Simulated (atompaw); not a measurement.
Input of atompaw 4.2.0.5:

```
Cf 98
LDA-PW scalarrelativistic loggrid 2001 logderivrange -6 5 276
7 7 6 5 0 0
7 1 0
6 2 0
5 3 10
0 0 0
c
c
c
c
c
v
v
c
c
c
c
v
v
c
c
c
v
c
v
3
3.00 2.75 2.60 2.65
n
n
y
1.15
n
y
2.9
n
custom polynom gramschmidtortho besselshape
4 1 troulliermartins
1.75
2.00
2.30
2.60
3.00
3.00
1.65
1.65
```

Launched with:
```bash
atompaw < Cf.input > Cf.log
```

Functional and relativity: LDA (PW92), scalar-relativistic.

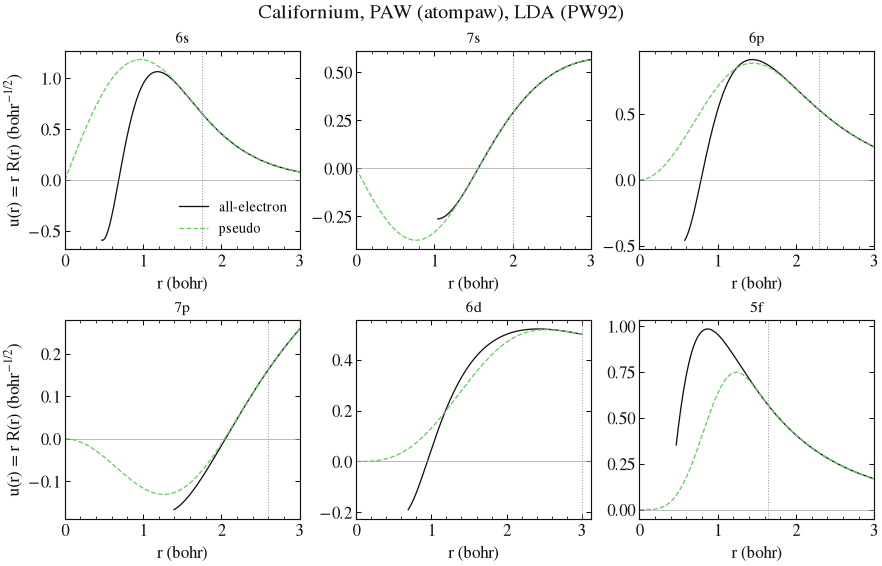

Partial waves u(r) = r R(r), all-electron (solid) and pseudo (dashed). Dotted lines mark the matching radii. The all-electron curves start outside the innermost oscillations, which aren't drawn.

Pseudo-waves: 6s has no node; 7s has a node at about 1.6 bohr; 6p has no node; 7p has a node at about 2.0 bohr; 6d has no node; 5f has no node. A node in 7s and 7p is allowed, since a lower shell of the same l is also in the valence.

* Cutoffs needed: 80 Ry and 120 Ry (the cutoffs, on a coarse ladder, from which the occupation-weighted sum of valence levels, in a spherical-Bessel basis at the reference potential, stays within 10 and 1 mRy of its value at 400 Ry)
* Ghost test: no ghost state below the valence levels in the s, p, d, f channels (spherical-Bessel basis up to 400 Ry, 20 bohr box)
* Lowest eigenvalue of the overlap operator: 0.28 (s channel)
* Overlap eigenvalues printed by atompaw (projector basis): 0.0501, 0.279, 0.871, 0.91, 2.38, 22.8, 96.2, 200
* Share of each valence orbital outside the PAW sphere: 6s 0 %, 7s 72 %, 6p 3 %, 7p 95 %, 6d 59 %, 5f 2 %

The atompaw run behind this took 13 s on one thread (processor not recorded).
